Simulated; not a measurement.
**Band gap of H6PbCNCl3 (CH3NH3PbCl3) from density functionals to GW**

Aim: the gap of H6PbCNCl3 (CH3NH3PbCl3) at several levels of theory on one structure, with the time that each takes.

Program: an electronic-structure code. Level of theory: density functionals, hybrids and G0W0, plane waves, PAW. Results are calculated unless marked as measured.

The structure was built from a prototype and need not be the compound's stable phase.

## (1) Set-up

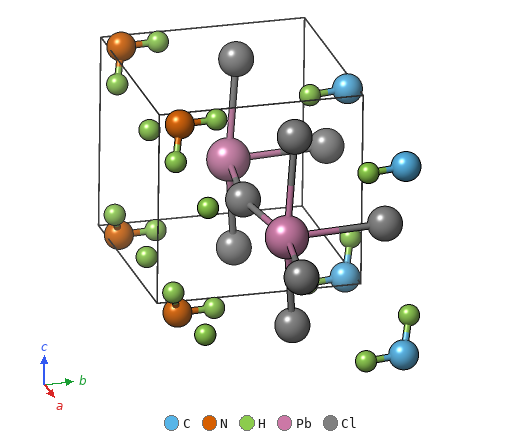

The starting structure, seen slightly off an axis (carbon blue, nitrogen orange, hydrogen green, lead pink, chlorine grey). 2×1×1 cells are drawn. Bonds to atoms that aren't drawn are left out. Some periodic images of atoms are drawn too.

The structure was relaxed with PBEsol-D3(BJ). The runs that relaxed it are not among those shown. Spin-orbit coupling is left out unless a step names it. The default PAW set here is soft_2. Its files were made with PBE.

## (2) PBEsol on the 4×4×4 mesh

Levels along a band path and on the mesh show where this functional puts the band edges.

This step: DFT, PBEsol, plane waves, PAW.

Contents of input.yaml:

```yaml
crystal:
  lattice:
    - [5.582027928, 0.0346817543, 0.0092765605]
    - [0.0346817543, 5.7106052944, -0.0110804417]
    - [0.0092765605, -0.0110804417, 5.5237935284]
  atoms:
    - { symbol: C, position: [0.8997534352, 0.9517575239, 0.999074878] }
    - { symbol: "N", position: [0.1380891441, 0.0603510891, 0.0010184688] }
    - { symbol: H, position: [0.9234559181, 0.7607875493, 0.9946526685] }
    - { symbol: H, position: [0.2371956657, 1.0138683877, 0.8468235856] }
    - { symbol: H, position: [0.8024549966, 0.0098064577, 0.8372042006] }
    - { symbol: H, position: [0.1304264579, 0.2421955577, 0.0044040272] }
    - { symbol: H, position: [0.801970655, 0.0041400868, 0.1637722649] }
    - { symbol: H, position: [0.2363759357, 1.0100344805, 0.1532891702] }
    - { symbol: Pb, position: [0.48373027, 0.4928763417, 0.4997650585] }
    - { symbol: Cl, position: [0.4179772021, 0.5440530184, -0.0003547467] }
    - { symbol: Cl, position: [0.437663249, -0.0126054413, 0.5008884755] }
    - { symbol: Cl, position: [-0.0196179633, 0.4218929459, 0.4991461978] }
kpoints:
  mp_grid: { grid: [4, 4, 4] }
  band_path:
    path:
      - [[0.0, 0.0, 0.0], [0.5, 0.0, 0.0], [0.5, 0.5, 0.0], [0.0, 0.0, 0.0], [0.5, 0.5, 0.5], [0.5, 0.0, 0.0]]
      - [[0.5, 0.5, 0.0], [0.5, 0.5, 0.5]]
    npoints: 10
hamiltonian:
  xc: pbesol
scf:
  occupations: { method: fermi_dirac, width: 0.02 }
  n_extra_bands: 8
output:
  eigenvalues: true
  write_density: true
  write_potential: true
  elf: true
  volumetric_format: npy
```

On the command line:

```bash
dft run input.yaml --threads 3 --pin off --max-ram 92160MiB --backend cuda --events-out ev --progress --plain --runs-dir out --devices 1 --max-vram 13GiB  # rebuilt from the run's record
```

Numbers of over 12 decimals in the logs are rounded to 6 here.

Log:

```text
scf.n_extra_bands = 8 over 25 filled bands (N_el = 50.0): the run solves 33 bands
GPUs: using 1 of 1 available (devices: 1).
Engine: dft, x86_64-unknown-linux-gnu
Pseudopotentials: kind: paw
Pseudopotential: C, paw, valence charge 4, recommended cutoff 420 eV (normal), C.paw
Pseudopotential: N, paw, valence charge 5, recommended cutoff 420 eV (normal), N.paw
Pseudopotential: H, paw, valence charge 1, recommended cutoff 420 eV (normal), H.paw
Pseudopotential: Pb, paw, valence charge 14, recommended cutoff 420 eV (normal), Pb.paw
Pseudopotential: Cl, paw, valence charge 7, recommended cutoff 420 eV (normal), Cl.paw
Functional definition: PBEsol
  exchange = pbesol_x
  correlation = pbesol_c
device memory: the entry about to start is reckoned to put 3.2 GiB on a device that reports 51.2 GiB free (of which the cap on the GPU budget leaves the run 13.0 GiB)
GPU FFT provider: cuFFT
GPU libraries: cuBLAS 13.8.2, cuFFT 12.4.0, cuSOLVER 12.3.4
Crystal: 12 atoms, lattice volume = 176.073 Å³
Basis set: ecut = 420 eV, 3445 PW (Γ)
Bands: 33, of which v1, the nominal top of the filled ones, is band 25 counted from 1 (24 counted from 0)
Symmetry: 1 space group operations
Space group: P1 (ITA 1), of the structure as read, at distance tolerance 5.6e-5 Å
k-points: 36 of 64 (time reversal used)
Non-local potential: C, projectors of the file, l = 0: 2, l = 1: 2, l = 2: 1
Non-local potential: N, projectors of the file, l = 0: 2, l = 1: 2, l = 2: 1
Non-local potential: H, projectors of the file, l = 0: 2, l = 1: 1
Non-local potential: Pb, projectors of the file, l = 0: 2, l = 1: 2, l = 2: 2, l = 3: 2
Non-local potential: Cl, projectors of the file, l = 0: 2, l = 1: 2, l = 2: 2
PAW form: soft (Blöchl's): semilocal exchange-correlation on the pseudo side does not see the compensation charge
PAW frozen core: C, regenerated for the run's functional, and the local potential with it (the file was generated under x = pbe(κ = 0.804, μ = 0.219515), c = pbe(β = 0.066725))
PAW frozen core: N, regenerated for the run's functional, and the local potential with it (the file was generated under x = pbe(κ = 0.804, μ = 0.219515), c = pbe(β = 0.066725))
PAW frozen core: Pb, regenerated for the run's functional, and the local potential with it (the file was generated under x = pbe(κ = 0.804, μ = 0.219515), c = pbe(β = 0.066725))
PAW frozen core: Cl, regenerated for the run's functional, and the local potential with it (the file was generated under x = pbe(κ = 0.804, μ = 0.219515), c = pbe(β = 0.066725))
PAW one-centre angular grid: C, 110 points (default); XC on 64 Gauss nodes
PAW one-centre angular grid: N, 110 points (default); XC on 64 Gauss nodes
PAW one-centre angular grid: H, 110 points (default); XC on 64 Gauss nodes
PAW one-centre angular grid: Pb, 590 points (default); XC on 64 Gauss nodes
PAW one-centre angular grid: Cl, 110 points (default); XC on 64 Gauss nodes
Initial density: superposition of atomic densities (neutral atoms: chi_scale 0, normalization atom), corrected by the library's trained network
Initial wavefunctions: pseudopotential atomic-orbital guess
GPU buffer pool allocated for 64000 grid points (all kernels)
GPU transforms: local potential and band sums: pruned to the plane-wave sphere, on 40×40×40
Functional: x = pbesol(κ = 0.804, μ = 0.123457), c = pbesol(β = 0.046)
SCF iter   1: F=—  HF=-15663.794051 eV  |F-HF|=—  |Δ(HF+E_count)|=         —  Δρ=4.29e-3  dr2=3.21e-2  ethr=1.77e-3  ⟨swp⟩=8.3  Hψ=6261  notcnv=0  defer=2
preconditioner: auto → Resta (q_TF=auto, 2.212 Å⁻¹)  ε∞=2.9  [insulator: Δε(μ)=2.402 eV  Ē_g=14.384 eV  σ=0.020 eV  W_gap=1.00  n_scr=28 (ndim 8)  ℏωp=19.8 eV  f_vac=0.090  D(μ)=0.00/eV (n_scr^D=0)  ε∞_Penn≈2.9]
SCF iter   2: F=—  HF=-15663.787636 eV  |F-HF|=—  |Δ(HF+E_count)|=   6.42e-3  Δρ=1.85e-3  dr2=4.86e-3  ethr=6.41e-5  ⟨swp⟩=2.2  Hψ=2514  notcnv=0  defer=92
SCF iter   3: F=—  HF=-15663.787420 eV  |F-HF|=—  |Δ(HF+E_count)|=   2.16e-4  Δρ=5.32e-4  dr2=5.43e-4  ethr=9.72e-6  ⟨swp⟩=2.0  Hψ=1800  notcnv=0  defer=92
SCF iter   4: F=—  HF=-15663.787549 eV  |F-HF|=—  |Δ(HF+E_count)|=   1.29e-4  Δρ=1.73e-4  dr2=5.39e-5  ethr=1.09e-6  ⟨swp⟩=2.0  Hψ=1954  notcnv=0  defer=92
SCF iter   5: F=—  HF=-15663.787533 eV  |F-HF|=—  |Δ(HF+E_count)|=   1.59e-5  Δρ=5.84e-5  dr2=5.83e-6  ethr=1.08e-7  ⟨swp⟩=2.0  Hψ=1975  notcnv=0  defer=92
SCF iter   6: F=—  HF=-15663.787545 eV  |F-HF|=—  |Δ(HF+E_count)|=   1.17e-5  Δρ=1.12e-5  dr2=3.68e-7  ethr=1.17e-8  ⟨swp⟩=2.0  Hψ=1680  notcnv=0  defer=92
SCF iter   7: F=-15663.787546 eV  HF=-15663.787545 eV  |F-HF|=4.78e-8  |Δ(HF+E_count)|=   8.70e-7  Δρ=3.17e-6  dr2=3.23e-8  ethr=2.00e-10  ⟨swp⟩=9.8  Hψ=4697  notcnv=0
SCF 1 converged in 7 iterations: F = -15663.787546 eV  dr2 = 3.23e-8
[...]
device memory: the entry about to start is reckoned to put 2.1 GiB on a device that reports 33.4 GiB free (of which the cap on the GPU budget leaves the run 13.0 GiB)
NSCF: frozen V_eff on 62 k-points
SCF converged after 7 iterations
Free energy (F): -15663.787546 eV
Harris-Foulkes:  -15663.787545 eV  (|F-HF|=4.78e-8)
Internal energy: -15663.787546 eV  (E = F + TS)
E sigma→0 (E₀):  -15663.787546 eV
Fermi energy:    3.896653 eV
--- Per-component energies (eV) ---
  E_band       = -303.125543
  E_kinetic    = 1073.824048
  E_local      = -2970.367785  (includes V_loc(G=0)·N_el)
  E_nonlocal   = 522.167715
  E_hartree    = 1061.482205
  E_xc         = -696.137445
  E_vxc        = -699.288047  (∫ρ·V_xc dr)
  E_paw        = -12399.599476  (= ΣΔE_a)
  E_vpaw       = -352.419209  (= ΣTr[D̂ρ^β])
  E_aug_tail   = -0.007139  (compensation charges beyond the density's cutoff)
  E_ewald      = -2255.496282
  E_core_change = 0.346612  (= ΣΔE_core)
  E_smearing   = -0.000000  (= −TS)
  E_closure    = -0.000000  (closes the sum)
  Σ components = -15663.787546   (vs F -15663.787546, Δ=0.00e0)
--- Band table (eV; the first three rows and the last of 36) ---
  k-point 0: bands = [... 21 lower, 0.5051, 0.5942, 0.8405, 0.9284, 6.8967, 7.8440, 8.1513, 8.3885, ... 4 higher]
  k-point 1: bands = [... 21 lower, 0.4666, 0.6093, 0.8639, 0.9862, 7.1088, 7.5112, 7.7696, 8.4704, ... 4 higher]
  k-point 2: bands = [... 21 lower, 0.5914, 0.7566, 0.8690, 1.4305, 6.1358, 7.6362, 8.2937, 8.3751, ... 4 higher]
  k-point 35: bands = [... 21 lower, 0.6285, 1.0367, 1.0616, 2.6779, 5.1195, 5.1541, 5.4233, 8.4100, ... 4 higher]
```

It took 4.8 s on 1 × NVIDIA H100 80GB HBM3 (shared by 6 runs) with 3 threads of AMD EPYC 7R13 (Zen 3), shared host; peak memory 1 GiB; 11 s of CPU time.

This step gave:

| Item | Value |
| --- | --- |
| filled bands | 25 |
| gap | 2.425 eV |
| valence top at | R |
| conduction bottom at | k = (0.500, 0.500, 0.400) |
| least direct gap | 2.442 eV |

Over mesh and path the gap is 2.425 eV, from k = (0.500, 0.500, 0.500) to k = (0.500, 0.500, 0.400). The least direct gap found is 2.442 eV, at k = (0.500, 0.500, 0.500). On the 4×4×4 mesh alone the same run gives 2.442 eV, so that mesh misses an edge of PBEsol: 2.442 − 2.425 = +0.017 eV.

## (3) PBEsol+SOC on the 4×4×4 mesh

This run has two-component orbitals with spin-orbit coupling.

This step: DFT, PBEsol with spin-orbit coupling, plane waves, PAW.

input.yaml, as its differences from that of step 2:

```diff
@@ -22,5 +22,8 @@
     path:
-      - [[0.0, 0.0, 0.0], [0.5, 0.0, 0.0], [0.5, 0.5, 0.0], [0.0, 0.0, 0.0], [0.5, 0.5, 0.5], [0.5, 0.0, 0.0]]
-      - [[0.5, 0.5, 0.0], [0.5, 0.5, 0.5]]
-    npoints: 10
+      - [0.0, 0.0, 0.0]
+      - [0.5, 0.0, 0.0]
+      - [0.5, 0.5, 0.0]
+      - [0.5, 0.5, 0.5]
+      - [0.5, 0.5, 0.4]
+    npoints: 1
 hamiltonian:
@@ -28,9 +31,8 @@
 scf:
-  occupations: { method: fermi_dirac, width: 0.02 }
-  n_extra_bands: 8
+  occupations: { method: fixed }
+  n_extra_bands: 16
+magnetization:
+  noncollinear: true
+  spin_orbit: true
 output:
   eigenvalues: true
-  write_density: true
-  write_potential: true
-  elf: true
-  volumetric_format: npy
```

Log:

```text
[...]
GPUs: using 1 of 1 available (devices: 1).
[...]
non-collinear run that drives no moment, with spin-orbit: no starting moment large enough to seed its density (crystal.atoms[].spin), no starting occupations that ask for one, no magnetisation constraint and no magnetic field, so the semilocal B_xc is pinned to zero
[...]
GPU FFT provider: cuFFT
GPU libraries: cuBLAS 13.8.2, cuFFT 12.4.0, cuSOLVER 12.3.4
Crystal: 12 atoms, lattice volume = 176.073 Å³
Basis set: ecut = 420 eV, 3445 PW (Γ)
Bands: 66, of which v1, the nominal top of the filled ones, is band 50 counted from 1 (49 counted from 0)
Symmetry: 1 space group operations + 1 with time reversal
[...]
k-points: 36 of 64 (time reversal used)
Projection manifold: j_resolved (fully-relativistic pseudo-atomic orbitals)
[...]
GPU buffer pool allocated for 64000 grid points (all kernels)
[...]
site 7: m = (+0.0000, +0.0000, +0.0000) μB, |m| = 0.0000 μB  (R = 0.43 Å)
  site 8: m = (+0.0000, +0.0000, +0.0000) μB, |m| = 0.0000 μB  (R = 1.15 Å)
  site 9: m = (+0.0000, +0.0000, +0.0000) μB, |m| = 0.0000 μB  (R = 0.98 Å)
  site 10: m = (+0.0000, +0.0000, +0.0000) μB, |m| = 0.0000 μB  (R = 0.91 Å)
  site 11: m = (+0.0000, +0.0000, +0.0000) μB, |m| = 0.0000 μB  (R = 1.15 Å)
Free energy (F): -15701.330885 eV
[...]
Internal energy: -15701.330885 eV  (E = F + TS)
E sigma→0 (E₀):  -15701.330885 eV
Fermi energy:    2.680204 eV
[...]
--- Band table (eV; the first three rows and the last of 36) ---
  k-point 0: bands = [... 46 lower, 0.8067, 0.8067, 0.9180, 0.9180, 6.8515, 6.8515, 7.1748, 7.1748, ... 12 higher]
  k-point 1: bands = [... 46 lower, 0.8122, 0.8714, 0.9437, 0.9988, 6.3619, 6.7815, 7.3349, 7.4681, ... 12 higher]
  k-point 2: bands = [... 46 lower, 0.8513, 0.8513, 1.4375, 1.4375, 5.6857, 5.6857, 7.6028, 7.6028, ... 12 higher]
  k-point 35: bands = [... 46 lower, 1.0548, 1.0548, 2.6802, 2.6802, 4.0482, 4.0482, 5.6019, 5.6019, ... 12 higher]
[key lines of the parts left out:]
SCF converged after 9 iterations
Magnetization: |M| = 0.0000 μB,  M = (+0.0000, +0.0000, +0.0000) μB
```

The job ended after 5.5 s (1 × NVIDIA H100 80GB HBM3 (shared by 6 runs) with 3 threads; peak memory 1 GiB; 9.3 s of CPU time).

This step gave:

| Quantity | Value |
| --- | --- |
| gap | 1.272 eV |
| valence top at | R |
| conduction bottom at | k = (0.500, 0.500, 0.400) |
| least direct gap | 1.349 eV |

Over mesh and listed points the gap is 1.272 eV, from k = (0.500, 0.500, 0.500) to k = (0.500, 0.500, 0.400). The least direct gap found is 1.349 eV, at k = (0.500, 0.500, 0.400). On the 4×4×4 mesh alone the same run gives 1.368 eV, so that mesh misses an edge of PBEsol+SOC: 1.368 − 1.272 = +0.096 eV. PBEsol+SOC against PBEsol: 1.272 − 2.425 = −1.153 eV, with the same mesh, set of files (read in its fully relativistic form for the spin-orbit run) and cutoff, and both edges at the same k points. The spin-orbit run sees mesh and listed points alone, so its gap is an upper bound: the coupling can move an edge off these points, the more so as this crystal has no centre of inversion, and the change over the zone, its sign included where it is small, is not known.

## (4) HSE06 on the 4×4×4 mesh

HSE06 mixes in a quarter of exact exchange at short range.

This step: DFT, HSE06, plane waves, PAW.

input.yaml, as its differences from that of step 3:

```diff
@@ -29,9 +29,6 @@
 hamiltonian:
-  xc: pbesol
+  xc: hse06
 scf:
   occupations: { method: fixed }
-  n_extra_bands: 16
-magnetization:
-  noncollinear: true
-  spin_orbit: true
+  n_extra_bands: 8
 output:
```

Log:

```text
[...]
GPUs: using 1 of 1 available (devices: 1).
[...]
davidson cushion auto → on  (no smearing: the cushion is to keep the highest requested band from converging to the state above it; pin scf.eigensolver.cushion to override)
[...]
GPU FFT provider: cuFFT
GPU libraries: cuBLAS 13.8.2, cuFFT 12.4.0, cuSOLVER 12.3.4
Crystal: 12 atoms, lattice volume = 176.073 Å³
Basis set: ecut = 420 eV, 3445 PW (Γ)
[...]
Fermi energy:    2.336894 eV
[...]
--- Band table (eV; the first three rows and the last of 36) ---
  k-point 0: bands = [... 21 lower, -0.3930, -0.2900, -0.0519, 0.0412, 7.4648, 8.4266, 8.7852, 9.0008, ... 4 higher]
  k-point 1: bands = [... 21 lower, -0.4253, -0.2653, -0.0219, 0.1734, 7.6825, 8.1030, 8.3780, 9.0862, ... 4 higher]
  k-point 2: bands = [... 21 lower, -0.3118, -0.1347, -0.0222, 0.8362, 6.6559, 8.2438, 8.9484, 8.9771, ... 4 higher]
  k-point 35: bands = [... 21 lower, -0.2643, 0.1540, 0.1762, 2.3369, 5.6036, 5.6444, 5.9091, 9.0492, ... 4 higher]
[key lines of the parts left out:]
Free energy (F): -15888.147901 eV
```

The job ended after 42 s (1 × NVIDIA H100 80GB HBM3 (shared by 6 runs) with 3 threads; peak memory 1.7 GiB).

Numbers from this step:

- gap: 3.250 eV
- valence top at: R
- conduction bottom at: k = (0.500, 0.500, 0.400)
- least direct gap: 3.267 eV
- exact-exchange fraction: 0.25

Over mesh and listed points the gap is 3.250 eV, from k = (0.500, 0.500, 0.500) to k = (0.500, 0.500, 0.400). The least direct gap found is 3.267 eV, at k = (0.500, 0.500, 0.500). On the 4×4×4 mesh alone the same run gives 3.267 eV, so that mesh misses an edge of HSE06: 3.267 − 3.250 = +0.017 eV. HSE06 against PBEsol: 3.250 − 2.425 = +0.825 eV, with the same mesh, files and cutoff, and both edges at the same k points.

[end of part 1 of 2]

[Paths, hosts, dates, memory and timing lines, banners, echoed tables and standing remarks are left out of the program output.]

[Logs are printed without paths, hosts, clocks, repeated set-up lines and the standing remarks that a program may print on its own settings, such as how far it seeks lower states.]

[Runs of the session that timed out or met a known fault of the program may be left out.]

[Cells called generated may have been cut or substituted from an entry of the Crystallography Open Database or the Materials Project.]

[Hosts, paths, dates, database ids (printed as entryN), source tags and the programs' standing remarks are cut or masked in the printed files.]

[Where an RPA ε∞ is given, it is that of the G0W0 mesh and is not shown converged in it. Names of k-points follow the symmetry that the program found, which can be lower than the space group named. Band edges on a path are those of the sampled points; other points can move an edge, and change direct to indirect where valleys lie close.]

[Hybrid gaps are those of their k-mesh and are not shown converged in it.]
